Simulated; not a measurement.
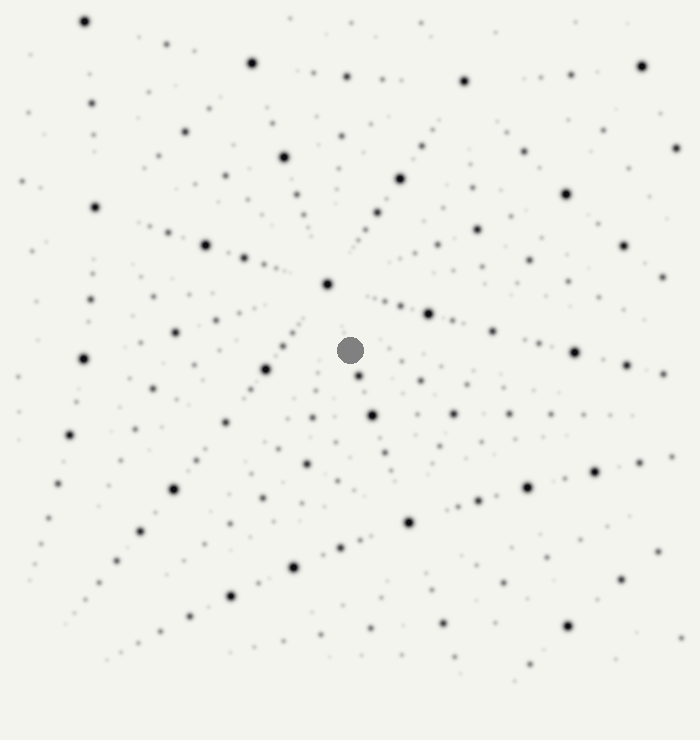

Simulated back-reflection Laue pattern (white X-rays, 0.45 to 2.2 Å, flat plate covering ±45° about the beam, kinematic intensities, seen from the source).

What symmetry does the pattern show?

m: one mirror line.

The crystal is CmMnC2, space group Amm2 (No. 38), a = 3.592 Å, b = 4.578 Å, c = 6.011 Å. Structure: coordinates from a relaxation at fixed volume with DFT PBEsol, scalar-relativistic, plane waves, PAW; the starting structure was generated, so it need not be a known form of this composition.

The direction [110] points towards the source.

Cost: the PBEsol fixed-volume relaxation behind this (4 atoms in its input) took 62 s on 4 threads (processor not recorded). The program was a development build.
